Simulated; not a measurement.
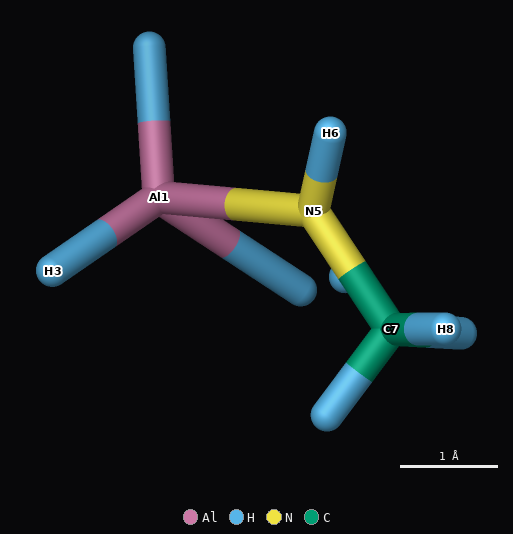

**Figure 1.** The starting structure (stick view, seen at a tilt; atoms are numbered from 1 in the order of the input). Sticks mark near contacts. Bond lengths as drawn: Al–H 1.56 to 1.91 Å, Al–N 2.22 Å, C–H 1.11 Å, C–N 1.47 Å and H–N 1.06 Å.

# CH$_{8}$AlN: geometry relaxation

CH$_{8}$AlN, computed with RKS PBE0/6-31G*.

The input holds or restrains some coordinates. It belongs to a series of runs on one base structure; here: pulled along the bonds that form and break, towards end B. Figures and captions count atoms from 1; the log counts them from 0 in places.

### Input file
```yaml
crystal:
  periodic: [false, false, false]
  atoms:
    - { symbol: Al, position_ang: [0.0, 0.0, 0.0] }
    - { symbol: H, position_ang: [0.0, 0.0, 1.91] }
    - { symbol: H, position_ang: [1.351, 0.0, -0.78] }
    - { symbol: H, position_ang: [-1.351, 0.0, -0.78] }
    - { symbol: "N", position_ang: [0.0928, -2.1047, 0.7] }
    - { symbol: H, position_ang: [-0.4256, -2.8627, 0.1705] }
    - { symbol: C, position_ang: [0.8731, -2.4472, 1.8978] }
    - { symbol: H, position_ang: [1.0131, -3.5472, 1.9468] }
    - { symbol: H, position_ang: [1.8645, -1.9503, 1.8488] }
    - { symbol: H, position_ang: [0.3317, -2.103, 2.8036] }
    - { symbol: H, position_ang: [0.0453, -1.027, 1.8385] }
basis:
  gaussian: { orbitals: "6-31G*" }
hamiltonian:
  xc: pbe0
relax:
  f_tol: 0.15
  max_steps: 25
  restrain:
    - { distance: [0, 4], at: 1.92, k: 30.0 }
    - { distance: [10, 1], at: 0.66, k: 30.0 }
    - { distance: [0, 1], at: 2.76, k: 30.0 }
    - { distance: [10, 4], at: 2.26, k: 30.0 }
```

Launch command:
```bash
dft run input.yaml --threads 1 --pin off --max-ram 2048MiB --backend cpu --events-out ev --progress --plain --runs-dir out
```

### Log
```
The last accepted step is kept in [file] (removed where the run ends without a failure and the disk answers)
Engine: dft, x86_64-unknown-linux-gnu
Functional definition: PBE0
  parameter a = 0.25
  parameter kappa = 0.804
  parameter beta = 0.06672455060314922
  exchange = (1 - a)*pbe_x(kappa = kappa, mu = beta*pi^2/3) + a*exact_x
  correlation = pbe_c(beta = beta)
770 factors; integrals over basis functions are off by at most 6.4e-4 eV
mean field evaluation 1: about -9237.2308 eV, gradient 5.2e1 eV
mean field evaluation 2: about -9190.2946 eV, gradient 1.2e2 eV
mean field evaluation 4: about -9243.2319 eV, gradient 7.5e0 eV
mean field evaluation 8: about -9243.3983 eV, gradient 4.5e-1 eV
mean field evaluation 16: about -9243.3989 eV, gradient 4.2e-5 eV
mean field -9243.39889382 eV, -339.6886439470 hartree, gradient 4.2e-5 eV, S^2 0.000000; 0 other end points of the search recorded, 0 dependent functions left out
the calculation of the forces begins
reference -9243.39892537 eV, -339.6886451064 hartree; 17, 17 occupied and 48, 48 virtual orbitals, 770 factors
relax step   1: F+E_penalty+E_count = -9243.39889382 eV  Δ(F+E_penalty+E_count) = +0.000e0 eV  max|allowed force component| = 4.177e0 eV/Å  E_restraint = 21.42097857 eV  max|allowed force component, restraints' pulls added| = 2.757e1 eV/Å  Δτ_max = 0.0000 Å  (26 SCF iters, accepted)
  distance Al 0 - N 4 = 2.2200 Å
  distance H 10 - H 1 = 1.0305 Å
  distance Al 0 - H 1 = 1.9100 Å
  distance H 10 - N 4 = 1.5684 Å
these checks for a lower state are left out or cut short: starts, cluster_reference, orbital_swaps, neighbouring_geometries, increment
770 factors; integrals over basis functions are off by at most 4.7e-4 eV
mean field -9244.32640877 eV, -339.7227294927 hartree, gradient 9.4e-6 eV, S^2 0.000000; 0 other end points of the search recorded, 0 dependent functions left out
[... from here on the field's lines of each further geometry are left out, up to the last ...]
relax step   2: F+E_penalty+E_count = -9244.32640877 eV  Δ(F+E_penalty+E_count) = -9.275e-1 eV  max|allowed force component| = 4.969e0 eV/Å  E_restraint = 7.99114030 eV  max|allowed force component, restraints' pulls added| = 1.603e1 eV/Å  Δτ_max = 0.1949 Å  (33 SCF iters, accepted)
relax step   3: F+E_penalty+E_count = -9245.13926176 eV  Δ(F+E_penalty+E_count) = -8.129e-1 eV  max|allowed force component| = 4.231e0 eV/Å  E_restraint = 1.55570000 eV  max|allowed force component, restraints' pulls added| = 8.002e0 eV/Å  Δτ_max = 0.1949 Å  (28 SCF iters, accepted)
relax step   4: F+E_penalty+E_count = -9245.95661612 eV  Δ(F+E_penalty+E_count) = -8.174e-1 eV  max|allowed force component| = 2.487e0 eV/Å  E_restraint = 0.04958790 eV  max|allowed force component, restraints' pulls added| = 1.623e0 eV/Å  Δτ_max = 0.1946 Å  (27 SCF iters, accepted)
relax step   5: F+E_penalty+E_count = -9246.24252556 eV  Δ(F+E_penalty+E_count) = -2.859e-1 eV  max|allowed force component| = 1.912e0 eV/Å  E_restraint = 0.06070304 eV  max|allowed force component, restraints' pulls added| = 1.120e0 eV/Å  Δτ_max = 0.2000 Å  (27 SCF iters, accepted)
relax step   6: F+E_penalty+E_count = -9246.43811690 eV  Δ(F+E_penalty+E_count) = -1.956e-1 eV  max|allowed force component| = 1.578e0 eV/Å  E_restraint = 0.07981445 eV  max|allowed force component, restraints' pulls added| = 7.286e-1 eV/Å  Δτ_max = 0.2000 Å  (26 SCF iters, accepted)
relax step   7: F+E_penalty+E_count = -9246.57593012 eV  Δ(F+E_penalty+E_count) = -1.378e-1 eV  max|allowed force component| = 1.253e0 eV/Å  E_restraint = 0.15173938 eV  max|allowed force component, restraints' pulls added| = 1.726e0 eV/Å  Δτ_max = 0.1952 Å  (27 SCF iters, accepted)
relax step   8: F+E_penalty+E_count = -9246.62199536 eV  Δ(F+E_penalty+E_count) = -4.607e-2 eV  max|allowed force component| = 1.309e0 eV/Å  E_restraint = 0.11319751 eV  max|allowed force component, restraints' pulls added| = 8.384e-1 eV/Å  Δτ_max = 0.2000 Å  (25 SCF iters, accepted)
relax step   9: F+E_penalty+E_count = -9246.62149985 eV  Δ(F+E_penalty+E_count) = +4.955e-4 eV  max|allowed force component| = 1.768e0 eV/Å  E_restraint = 0.08801709 eV  max|allowed force component, restraints' pulls added| = 5.188e-1 eV/Å  Δτ_max = 0.1042 Å  (23 SCF iters, accepted)
relax step  10: F+E_penalty+E_count = -9246.62487653 eV  Δ(F+E_penalty+E_count) = -3.377e-3 eV  max|allowed force component| = 1.777e0 eV/Å  E_restraint = 0.08450575 eV  max|allowed force component, restraints' pulls added| = 3.787e-1 eV/Å  Δτ_max = 0.1095 Å  (22 SCF iters, accepted)
relax step  11: F+E_penalty+E_count = -9246.65419783 eV  Δ(F+E_penalty+E_count) = -2.932e-2 eV  max|allowed force component| = 1.463e0 eV/Å  E_restraint = 0.16998342 eV  max|allowed force component, restraints' pulls added| = 2.335e0 eV/Å  Δτ_max = 0.1891 Å  (24 SCF iters, rejected (line search))
the calculation of the forces begins
reference -9246.63481207 eV, -339.8075617495 hartree; 17, 17 occupied and 48, 48 virtual orbitals, 770 factors
relax step  12: F+E_penalty+E_count = -9246.63478053 eV  Δ(F+E_penalty+E_count) = -9.904e-3 eV  max|allowed force component| = 1.634e0 eV/Å  E_restraint = 0.08812325 eV  max|allowed force component, restraints' pulls added| = 1.226e-1 eV/Å  Δτ_max = 0.0944 Å  (24 SCF iters, accepted)
  distance Al 0 - N 4 = 1.8644 Å
  distance H 10 - H 1 = 0.7114 Å
  distance Al 0 - H 1 = 2.7657 Å
  distance H 10 - N 4 = 2.2707 Å
770 factors; integrals over basis functions are off by at most 7.3e-4 eV
mean field evaluation 96: about -9246.6347 eV, gradient 1.3e-1 eV
```

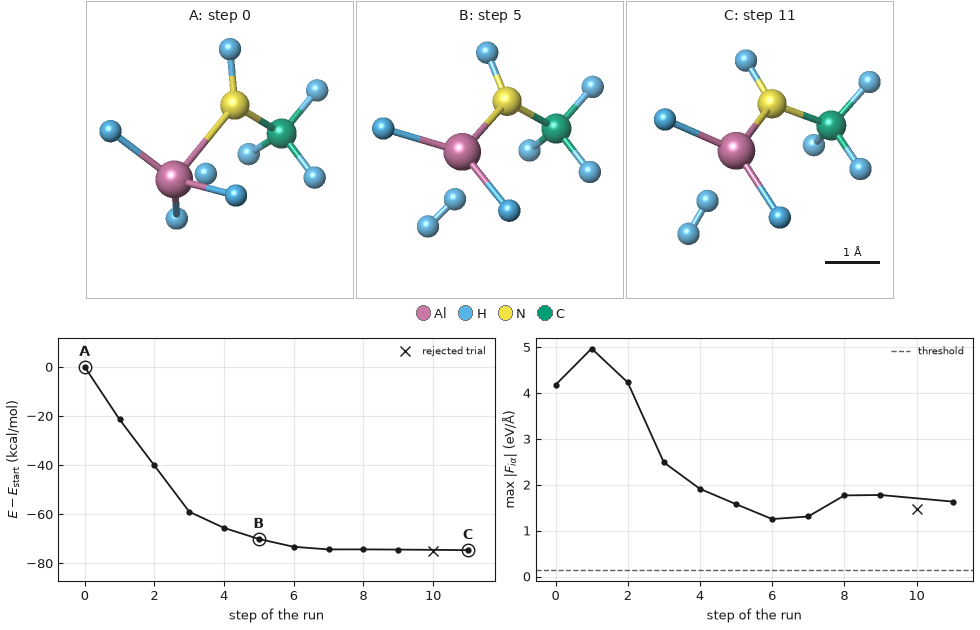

**Figure 2.** Frames of the restrained relaxation (ball-and-stick view, seen at a tilt) above the curves, on which the letters mark them (the first geometry is step 0 here and step 1 in the log).

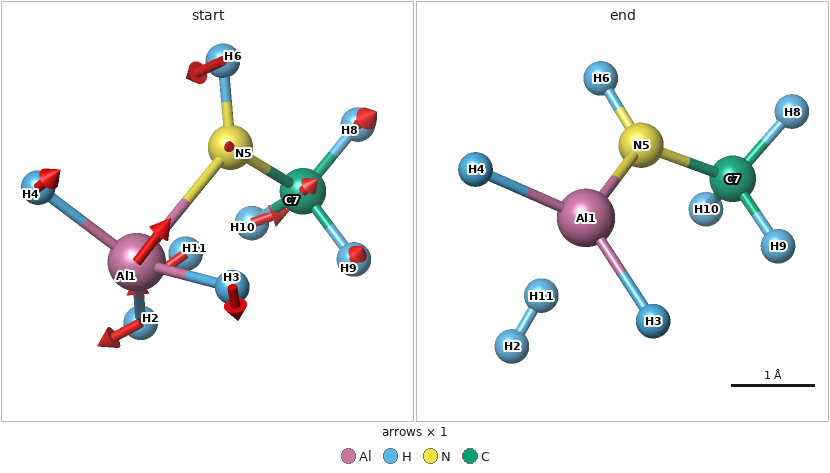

**Figure 3.** Before (left) and after (right) the restrained relaxation, at one scale (ball-and-stick view, seen at a tilt). The red arrows give the displacements, at true length. The atom that moves furthest after the best rigid fit is H11 (0.88 Å). By element the largest moves are H 0.88 Å, Al 0.69 Å, C 0.28 Å, N 0.09 Å. Among the contacts that change: Al1–H2 1.910 → 2.766 Å, Al1–N5 2.220 → 1.864 Å, H2–H11 1.030 → 0.711 Å, N5–H6 1.060 → 1.013 Å. New bonds form: H2–H11 (1.03 → 0.71 Å). Among the angles that change: H3–Al1–N5 97.0° → 117.6°, H4–Al1–N5 101.2° → 116.5°, Al1–N5–C7 120.0° → 127.4°. Over 11 geometry steps the energy falls by 74.6 kcal/mol. The largest force component goes from 4.2 to 1.6 eV/Å. The line search rejected the trial step at point 10 (counted from 0) and went back. (Atoms are counted from 1 in the order of the input.)

```
mean field -9246.63478053 eV, -339.8075605904 hartree, gradient 6.7e-5 eV, S^2 0.000000; 1 other end points of the search recorded, 0 dependent functions left out
the calculation of the forces begins
reference -9246.63481207 eV, -339.8075617495 hartree; 17, 17 occupied and 48, 48 virtual orbitals, 770 factors
Total energy: -9246.63481207 eV, -339.8075617495 hartree
Atom 0 at     0.128568    -0.579363    -0.297956 Å, force    -0.105015    -1.407077     0.812881 eV/Å
Atom 1 at    -0.347927     0.412592     2.239371 Å, force    -0.063804     1.633843     0.640313 eV/Å
Atom 2 at     1.512126     0.198791    -0.313849 Å, force     0.010354    -0.008210     0.001776 eV/Å
Atom 3 at    -1.177368    -0.175246    -1.108259 Å, force     0.003996    -0.000982    -0.005339 eV/Å
Atom 4 at     0.012685    -2.116130     0.751342 Å, force     0.161302     1.123351    -1.085304 eV/Å
Atom 5 at    -0.852333    -2.642382     0.771126 Å, force     0.010991     0.010589    -0.001330 eV/Å
Atom 6 at     0.998009    -2.619986     1.680809 Å, force    -0.047085     0.011878     0.017224 eV/Å
Atom 7 at     1.213608    -3.685239     1.526468 Å, force     0.016081    -0.049246    -0.010167 eV/Å
Atom 8 at     1.940611    -2.078353     1.553234 Å, force     0.022974     0.021041    -0.010033 eV/Å
Atom 9 at     0.691806    -2.492722     2.732652 Å, force     0.010252    -0.009561    -0.001395 eV/Å
Atom 10 at    -0.324884    -0.264063     2.021062 Å, force    -0.020047    -1.325627    -0.358627 eV/Å
Dipole moment:    -0.052366    -0.141414     0.111244 e Å
```

### Trajectory as extended XYZ (Å, eV, eV/Å), 12 frames, from step=1 to step=12
```
11
Properties=species:S:1:pos:R:3:forces:R:3 step=1 energy=-9243.39889
Al    0.0000    0.0000    0.0000    0.3709  -4.1774   1.0098
H     0.0000    0.0000    1.9100    0.1907  -0.6405  -0.1837
H     1.3510    0.0000   -0.7800    0.5872   0.9332   0.0996
H    -1.3510    0.0000   -0.7800   -0.5896   0.6016   0.2179
N     0.0928   -2.1047    0.7000   -0.3432   1.5514  -1.1746
H    -0.4256   -2.8627    0.1705    0.7606   1.1779   1.6275
C     0.8731   -2.4472    1.8978    0.1273  -1.1616  -1.2508
H     1.0131   -3.5472    1.9468    0.0758   0.5007   0.3925
H     1.8645   -1.9503    1.8488   -0.2245  -0.3617   0.2696
H     0.3317   -2.1030    2.8036    0.5490  -0.6581   0.7064
H     0.0453   -1.0270    1.8385   -1.5044   2.2344  -1.7142
11
Properties=species:S:1:pos:R:3:forces:R:3 step=2 energy=-9244.32641
Al    0.0063   -0.1180   -0.1397    0.0934  -4.9690   1.3828
H     0.0044   -0.0538    2.0973    0.0332  -0.3723  -0.1089
H     1.3688    0.0104   -0.7875    1.1333   1.0988  -0.1212
H    -1.3672    0.0061   -0.7850   -0.9879   0.7491  -0.1723
N     0.1136   -2.1086    0.5982    0.7006   1.8280   0.2347
H    -0.4291   -2.8650    0.1740    0.2097   0.2982   0.6898
C     0.8620   -2.4445    1.8697   -0.4489  -0.6293  -1.8936
H     1.0130   -3.5411    1.9496   -0.0424   0.4719   0.0238
H     1.8607   -1.9558    1.8509   -0.3817  -0.2967   0.1393
H     0.3380   -2.1112    2.8037    0.2765  -0.4001  -0.1296
H     0.0243   -0.8607    1.9248   -0.5859   2.2213  -0.0447
11
Properties=species:S:1:pos:R:3:forces:R:3 step=3 energy=-9245.13926
Al    0.0090   -0.2724   -0.2586    0.1456  -4.2310   1.2627
H    -0.0002   -0.0511    2.2372   -0.1392   2.7126   0.6985
H     1.3937    0.0335   -0.7900    1.0075   1.0261  -0.1234
H    -1.3885    0.0222   -0.7913   -0.8723   0.6299  -0.2941
N     0.1430   -2.1161    0.5093    1.2615   1.8299   1.4284
H    -0.4319   -2.8693    0.1750   -0.4028  -0.1851   0.2585
C     0.8510   -2.4481    1.8341   -0.3461  -0.1621  -1.6289
H     1.0110   -3.5366    1.9439   -0.0715   0.3057  -0.2382
H     1.8520   -1.9611    1.8505   -0.4596  -0.2590  -0.0579
H     0.3393   -2.1166    2.7881    0.1195  -0.4010  -0.7984
H     0.0165   -0.7265    2.0580   -0.2427  -1.2660  -0.5072
11
Properties=species:S:1:pos:R:3:forces:R:3 step=4 energy=-9245.95662
Al    0.0223   -0.4491   -0.3389    0.3003  -2.0452   0.6736
H    -0.0135    0.0311    2.3513   -0.1064   2.4875   0.7571
H     1.4327    0.0941   -0.7823    0.0825   0.4975   0.0992
H    -1.4123    0.0475   -0.8004   -0.0106   0.0897  -0.0824
N     0.1800   -2.1394    0.4935    0.3995   0.6936   0.8497
H    -0.4552   -2.8780    0.2092   -0.1467   0.1421   0.3200
C     0.8572   -2.4651    1.7952   -0.1797   0.1152  -0.8523
H     1.0143   -3.5447    1.9169    0.0490   0.0438  -0.2761
H     1.8454   -1.9688    1.8381   -0.2543  -0.2178  -0.1122
H     0.3317   -2.1399    2.7382    0.0481  -0.3065  -0.7590
H    -0.0077   -0.6298    2.1354   -0.1817  -1.4999  -0.6175
11
Properties=species:S:1:pos:R:3:forces:R:3 step=5 energy=-9246.24253
Al    0.0499   -0.4753   -0.3499    0.2547  -1.9115   0.7756
H    -0.1909    0.1183    2.3212   -0.3880   1.5461   0.4909
H     1.4749    0.1214   -0.7028   -0.0273   0.3182   0.1251
H    -1.3664    0.0268   -0.8657    0.0201   0.0284  -0.0853
N     0.1326   -2.1344    0.5448    0.3888   0.6238   0.2961
H    -0.5641   -2.8446    0.3406   -0.1127   0.2513   0.1516
C     0.8921   -2.4989    1.7685   -0.2005   0.1203  -0.5295
H     1.0659   -3.5814    1.8394    0.0364   0.0479  -0.2509
H     1.8777   -2.0058    1.7740   -0.1676  -0.0932  -0.1038
H     0.4112   -2.2277    2.7461   -0.0139  -0.0190  -0.6085
H     0.0122   -0.5403    2.1399    0.2099  -0.9124  -0.2611
11
Properties=species:S:1:pos:R:3:forces:R:3 step=6 energy=-9246.43812
Al    0.0894   -0.5151   -0.3498    0.1580  -1.5779   0.7618
H    -0.2934    0.1778    2.2957   -0.3057   1.2670   0.4765
H     1.5060    0.1736   -0.6029   -0.1202   0.0827   0.1216
H    -1.3102   -0.0007   -0.9112    0.0636  -0.0522  -0.0691
N     0.1106   -2.1468    0.5780    0.0748   0.4450  -0.0846
H    -0.6848   -2.7888    0.4901    0.2964   0.5193   0.0572
C     0.9365   -2.5310    1.7373   -0.2223   0.0736  -0.2610
H     1.0965   -3.6181    1.7899    0.0094   0.0764  -0.1865
H     1.9293   -2.0587    1.6895   -0.1703  -0.0266  -0.1072
H     0.5016   -2.2496    2.7302    0.0506  -0.0068  -0.4803
H    -0.0867   -0.4844    2.1093    0.1658  -0.8005  -0.2284
11
Properties=species:S:1:pos:R:3:forces:R:3 step=7 energy=-9246.57593
Al    0.1068   -0.5456   -0.3197    0.1211  -1.2530   0.5755
H    -0.2348    0.2521    2.3058   -0.0074   0.5096   0.2979
H     1.5012    0.2080   -0.5213   -0.1126  -0.0165   0.1127
H    -1.2803   -0.0399   -0.9238    0.0654  -0.0890  -0.0438
N     0.1146   -2.1672    0.5951   -0.1971   0.5252  -0.2620
H    -0.7257   -2.7557    0.5602    0.3841   0.4449  -0.0029
C     0.9622   -2.5604    1.7236   -0.1764   0.0551  -0.7176
H     1.1138   -3.6403    1.7629    0.0683  -0.2099  -0.1110
H     1.9435   -2.0919    1.6497    0.1676   0.0822  -0.1293
H     0.5527   -2.2673    2.6906   -0.2281   0.1429   0.3647
H    -0.2591   -0.4338    2.0329   -0.0849  -0.1917  -0.0843
11
Properties=species:S:1:pos:R:3:forces:R:3 step=8 energy=-9246.62199
Al    0.0918   -0.5585   -0.3150    0.2600  -1.3090   0.7378
H    -0.2222    0.2946    2.2969    0.0149   1.0124   0.5190
H     1.4771    0.2526   -0.3279   -0.2076  -0.0968  -0.0030
H    -1.2394   -0.1411   -1.0751    0.0060  -0.0258  -0.0326
N     0.0614   -2.1593    0.6412   -0.0392   0.8327  -0.5881
H    -0.7955   -2.7137    0.6452    0.2546   0.2232  -0.0276
C     0.9732   -2.5784    1.6998   -0.2109   0.1371  -0.3840
H     1.1326   -3.6613    1.7001    0.0321  -0.1013  -0.0608
H     1.9480   -2.1009    1.5675    0.0441   0.0251  -0.0537
H     0.6138   -2.2999    2.7001   -0.0428   0.0194   0.1447
H    -0.2460   -0.3761    2.0231   -0.1110  -0.7172  -0.2519
11
Properties=species:S:1:pos:R:3:forces:R:3 step=9 energy=-9246.62150
Al    0.1090   -0.5567   -0.2944    0.0021  -1.3927   0.5965
H    -0.2704    0.3243    2.3063    0.1265   1.7684   0.8440
H     1.4813    0.2482   -0.3080   -0.0403  -0.0117   0.0356
H    -1.1839   -0.1857   -1.1508    0.0358  -0.0119   0.0719
N     0.0362   -2.1280    0.7017    0.0931   1.0540  -0.8932
H    -0.8248   -2.6620    0.7144    0.0072   0.0269  -0.0140
C     0.9902   -2.5971    1.6850   -0.0540   0.1192   0.0838
H     1.1341   -3.6856    1.6315    0.0178   0.0437  -0.0002
H     1.9657   -2.1266    1.5076   -0.0543  -0.0448   0.0271
H     0.6934   -2.3476    2.7260    0.0677  -0.0783  -0.2031
H    -0.3361   -0.3254    2.0367   -0.2014  -1.4729  -0.5484
11
Properties=species:S:1:pos:R:3:forces:R:3 step=10 energy=-9246.62488
Al    0.1243   -0.5778   -0.3083   -0.1103  -1.4148   0.7729
H    -0.2698    0.3659    2.2643    0.1367   1.7775   0.7100
H     1.5021    0.2120   -0.3196    0.0010  -0.0132   0.0122
H    -1.1774   -0.1872   -1.1339    0.0096   0.0046   0.0068
N     0.0112   -2.1199    0.7322    0.1956   1.1086  -1.0807
H    -0.8564   -2.6432    0.7561    0.0633   0.0073  -0.0017
C     0.9916   -2.6044    1.6798   -0.2016   0.1254   0.0811
H     1.2090   -3.6697    1.5532    0.0226  -0.1385  -0.0279
H     1.9344   -2.0642    1.5583    0.0477   0.0494  -0.0643
H     0.6694   -2.4490    2.7234    0.0383  -0.0526   0.0153
H    -0.3434   -0.3045    2.0506   -0.2030  -1.4535  -0.4237
11
Properties=species:S:1:pos:R:3:forces:R:3 step=11 energy=-9246.65420 accepted=F
Al    0.1222   -0.5859   -0.2724   -0.1881  -1.4627   0.7721
H    -0.4042    0.4929    2.2248    0.0257   0.2316   0.1182
H     1.5077    0.1742   -0.3002    0.0945   0.0337   0.0086
H    -1.1783   -0.1781   -1.0852   -0.0242   0.0138  -0.0153
N    -0.0059   -2.1221    0.7788    0.3870   1.2204  -1.0948
H    -0.8589   -2.6614    0.7779   -0.1220  -0.0623   0.0321
C     0.9975   -2.6430    1.6798   -0.0069  -0.0741   0.1537
H     1.2687   -3.6920    1.4612   -0.0500   0.1756   0.0341
H     1.9148   -2.0451    1.5947   -0.0604  -0.0666   0.0010
H     0.6767   -2.5930    2.7398    0.0798  -0.0435  -0.1866
H    -0.2453   -0.1888    1.9568   -0.1355   0.0342   0.1769
11
Properties=species:S:1:pos:R:3:forces:R:3 step=12 energy=-9246.63478
Al    0.1286   -0.5794   -0.2980   -0.1050  -1.4071   0.8129
H    -0.3479    0.4126    2.2394   -0.0638   1.6338   0.6403
H     1.5121    0.1988   -0.3138    0.0104  -0.0082   0.0018
H    -1.1774   -0.1752   -1.1083    0.0040  -0.0010  -0.0053
N     0.0127   -2.1161    0.7513    0.1613   1.1234  -1.0853
H    -0.8523   -2.6424    0.7711    0.0110   0.0106  -0.0013
C     0.9980   -2.6200    1.6808   -0.0471   0.0119   0.0172
H     1.2136   -3.6852    1.5265    0.0161  -0.0492  -0.0102
H     1.9406   -2.0784    1.5532    0.0230   0.0210  -0.0100
H     0.6918   -2.4927    2.7327    0.0103  -0.0096  -0.0014
H    -0.3249   -0.2641    2.0211   -0.0200  -1.3256  -0.3586
```

### Results in brief

| quantity | value |
| --- | --- |
| outcome | converged under the restraints of the input |
| total energy | −9246.6348 eV |
| mean-field energy | −9246.6348 eV |
| largest force (length of the vector) at the end, held atoms and coordinates included | 1.756 eV/Å |
| hardware | 1 thread of Intel Xeon (Granite Rapids), 32 GiB of memory available, shared host |
| wall time | 24 s |
| peak memory | 0.15 GiB |
